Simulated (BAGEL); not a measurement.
# CH3ClF2Si (SMILES F[SiH](F)CCl) at B3LYP/6-31G(d) (density fitting with qzvpp-jkfit, spherical functions)

Aim: the energy change on altering one bond length of CH3ClF2Si at B3LYP/6-31G* (density fitting with qzvpp-jkfit, spherical functions), from 2 runs. 

The results are computed with BAGEL 1.2.2.

1 further run of the same task is left out (set aside as unsound or not needed).

## Step 1: The molecule

The species is CH3ClF2Si (8 atoms), meant as a singlet with charge 0. As SMILES, `F[SiH](F)CCl`. The coordinates come from a GFN2-xTB relaxation. This is one conformer, not always the lowest.

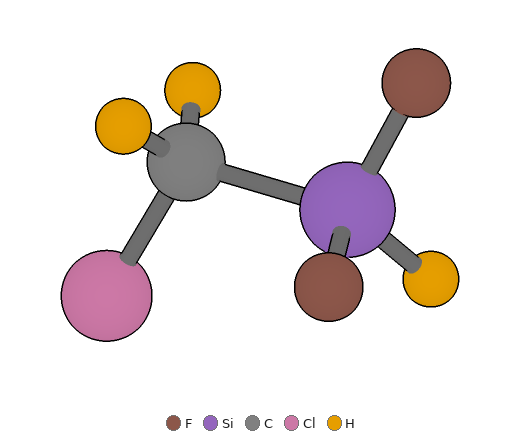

Viewed from a chosen angle; fluorine brown, silicon purple, carbon grey, chlorine pink, hydrogen amber.

## Step 2: The energy at B3LYP/6-31G(d) (density fitting with qzvpp-jkfit, spherical functions)

File job.json:

```json
{ "bagel": [

{
  "title": "molecule",
  "basis": "6-31gs.json",
  "df_basis": "qzvpp-jkfit",
  "angstrom": "true",
  "geometry": [
    { "atom": "F", "xyz": [   -0.112730,   -1.117290,    1.786310 ] },
    { "atom": "Si", "xyz": [    0.486400,   -0.021870,    0.788250 ] },
    { "atom": "F", "xyz": [    1.904910,   -0.641460,    0.410540 ] },
    { "atom": "C", "xyz": [   -0.617930,    0.000530,   -0.755770 ] },
    { "atom": "Cl", "xyz": [   -0.120740,    1.307930,   -1.878760 ] },
    { "atom": "H", "xyz": [    0.676380,    1.221160,    1.487100 ] },
    { "atom": "H", "xyz": [   -1.664230,    0.181480,   -0.518450 ] },
    { "atom": "H", "xyz": [   -0.552060,   -0.930490,   -1.319220 ] }
  ]
},
{ "title": "ks", "xc_func": "b3lyp" },
{ "title": "print", "file": "orbitals.molden", "orbitals": "true" }

]}
```

The basis set 6-31G* is read from a file made from the Basis Set Exchange's data (not shown).

Launch:

```bash
$ BAGEL_NUM_THREADS=1 BAGEL job.json > job.out
```

The program printed:

```text
* using 1 threads per process

  ===============================================================
  ===============================================================

  *** Geometry ***

  { "atom" : "F", "xyz" : [     -0.213029,     -2.111372,      3.375637 ] },
  { "atom" : "Si", "xyz" : [      0.919163,     -0.041328,      1.489577 ] },
  { "atom" : "F", "xyz" : [      3.599758,     -1.212184,      0.775808 ] },
  { "atom" : "C", "xyz" : [     -1.167718,      0.001002,     -1.428198 ] },
  { "atom" : "Cl", "xyz" : [     -0.228166,      2.471629,     -3.550342 ] },
  { "atom" : "H", "xyz" : [      1.278173,      2.307658,      2.810212 ] },
  { "atom" : "H", "xyz" : [     -3.144939,      0.342947,     -0.979729 ] },
  { "atom" : "H", "xyz" : [     -1.043242,     -1.758371,     -2.492964 ] },

  Number of auxiliary basis functions:      539

  Since a DF basis is specified, we compute 2- and 3-index integrals:
    o Being stored without compression. Storage requirement is 0.030 GB

  Number of basis functions:       84
  Number of electrons      :       58

    * METHOD: MOLECULE                             0.26

  *** Kohn-Sham DFT ***

    * Removing 15183 points whose weight is below 1.00e-10
    * Grid points: 104065

  === Nuclear Repulsion ===
   295.1813248161

       - DIIS with orbital gradients will be used.

  === KS iteration (b3lyp / 6-31gs.json) ===
      0       -961.32472477          0.11757777           0.35
      1       -916.94808408          0.14004608           0.33
      2       -898.23930142          0.17999397           0.33
      3       -976.38547146          0.10176997           0.33
      4       -985.81264133          0.06227148           0.33
      5       -988.16042254          0.04416634           0.33
      6       -988.87464465          0.02763508           0.33
      7       -989.32812496          0.01172058           0.33
      8       -989.37518352          0.00696222           0.33
      9       -989.39889393          0.00153846           0.33
     10       -989.40005693          0.00038754           0.33
     11       -989.40013010          0.00008293           0.33
     12       -989.40013330          0.00002572           0.33
     13       -989.40013367          0.00000854           0.33
     14       -989.40013371          0.00000277           0.33
     15       -989.40013371          0.00000129           0.33
     16       -989.40013371          0.00000045           0.33
     17       -989.40013371          0.00000006           0.33
     18       -989.40013371          0.00000003           0.33
     19       -989.40013371          0.00000001           0.33
    * SCF iteration converged.

    * Permanent dipole moment:
           (    0.568937,    -0.074172,    -0.125728) a.u.

    * METHOD: KS                                   7.07

    * METHOD: PRINT                                0.01

  ===============================================================
```

Wall time 7.5 s (1 thread of Arm Neoverse V2, shared host); peak memory 0.45 GiB.

## Step 3: The distorted shape

File input.json:

```json
{ "bagel": [

{
  "title": "molecule",
  "basis": "6-31gs.json",
  "df_basis": "qzvpp-jkfit",
  "angstrom": true,
  "geometry": [
    { "atom": "F", "xyz": [   -0.261888,   -1.509512,    2.123209 ] },
    { "atom": "Si", "xyz": [    0.337242,   -0.414092,    1.125149 ] },
    { "atom": "F", "xyz": [    1.755752,   -1.033682,    0.747439 ] },
    { "atom": "C", "xyz": [   -0.767088,   -0.391692,   -0.418871 ] },
    { "atom": "Cl", "xyz": [   -0.120740,    1.307930,   -1.878760 ] },
    { "atom": "H", "xyz": [    0.527222,    0.828938,    1.823999 ] },
    { "atom": "H", "xyz": [   -1.813388,   -0.210742,   -0.181551 ] },
    { "atom": "H", "xyz": [   -0.701218,   -1.322712,   -0.982321 ] }
  ]
},
{
  "title": "ks",
  "xc_func": "b3lyp"
},
{
  "title": "print",
  "file": "orbitals.molden",
  "orbitals": true
}

]}
```

The basis set 6-31G* is read from a file made from the Basis Set Exchange's data (not shown).

Launch:

```bash
$ BAGEL_NUM_THREADS=1 BAGEL input.json > input.out
```

The program printed:

```text
* using 1 threads per process

  ===============================================================
  ===============================================================

  *** Geometry ***

  { "atom" : "F", "xyz" : [     -0.494897,     -2.852564,      4.012284 ] },
  { "atom" : "Si", "xyz" : [      0.637295,     -0.782520,      2.126223 ] },
  { "atom" : "F", "xyz" : [      3.317890,     -1.953376,      1.412455 ] },
  { "atom" : "C", "xyz" : [     -1.449586,     -0.740191,     -0.791551 ] },
  { "atom" : "Cl", "xyz" : [     -0.228166,      2.471629,     -3.550342 ] },
  { "atom" : "H", "xyz" : [      0.996305,      1.566466,      3.446859 ] },
  { "atom" : "H", "xyz" : [     -3.426807,     -0.398245,     -0.343082 ] },
  { "atom" : "H", "xyz" : [     -1.325110,     -2.499563,     -1.856318 ] },

  Number of auxiliary basis functions:      539

  Since a DF basis is specified, we compute 2- and 3-index integrals:
    o Being stored without compression. Storage requirement is 0.030 GB

  Number of basis functions:       84
  Number of electrons      :       58

    * METHOD: MOLECULE                             0.26

  *** Kohn-Sham DFT ***

    * Removing 14511 points whose weight is below 1.00e-10
    * Grid points: 104737

  === Nuclear Repulsion ===
   277.4168252808

       - DIIS with orbital gradients will be used.

  === KS iteration (b3lyp / 6-31gs.json) ===
      0       -957.72754346          0.11489025           0.36
      1       -898.80911108          0.13376630           0.34
      2       -900.20670792          0.17455782           0.34
      3       -972.32036989          0.10412671           0.34
      4       -972.71898716          0.10526984           0.34
      5       -982.48876118          0.08827004           0.34
      6       -982.61182978          0.09213326           0.34
      7       -896.20773131          0.17813233           0.34
      8       -988.41855825          0.03175102           0.34
      9       -988.57737781          0.02792302           0.34
     10       -989.33919454          0.00534279           0.34
     11       -989.34906993          0.00343034           0.34
     12       -989.35526235          0.00066181           0.34
     13       -989.35557695          0.00006272           0.34
     14       -989.35557821          0.00004483           0.34
     15       -989.35557944          0.00001456           0.34
     16       -989.35557955          0.00000336           0.35
     17       -989.35557955          0.00000317           0.35
     18       -989.35557956          0.00000064           0.34
     19       -989.35557956          0.00000015           0.34
     20       -989.35557956          0.00000008           0.34
     21       -989.35557956          0.00000004           0.34
     22       -989.35557956          0.00000003           0.34
     23       -989.35557956          0.00000001           0.34
    * SCF iteration converged.

    * Permanent dipole moment:
           (    0.685472,     0.312901,    -0.509872) a.u.

    * METHOD: KS                                   8.65

    * METHOD: PRINT                                0.01

  ===============================================================
```

It took 9.3 s on 1 thread of Arm Neoverse V2, shared host; peak memory 0.45 GiB.

## Step 4: Summary of results

At B3LYP/6-31G* (density fitting with qzvpp-jkfit, spherical functions):

| quantity | value |
| --- | --- |
| first shape: total energy | -989.40013 Eh |
| first shape: dipole moment | 1.49 D |
| first shape: HOMO energy | -8.19 eV |
| first shape: LUMO energy | -0.15 eV |
| first shape: HOMO–LUMO gap | 8.04 eV |
| distorted shape: total energy | -989.35558 Eh |
| distorted shape: dipole moment | 2.31 D |
| distorted shape: HOMO energy | -8.28 eV |
| distorted shape: LUMO energy | -3.64 eV |
| distorted shape: HOMO–LUMO gap | 4.64 eV |
| energy change with the C4–Cl5 bond stretched from 1.794 to 2.332 Å | 1.212 eV |

**Reading.** With the C4–Cl5 bond stretched from 1.794 to 2.332 Å the energy rises by 1.21 eV (117 kJ/mol). The first shape isn't relaxed at this level, so the change isn't measured from a minimum.
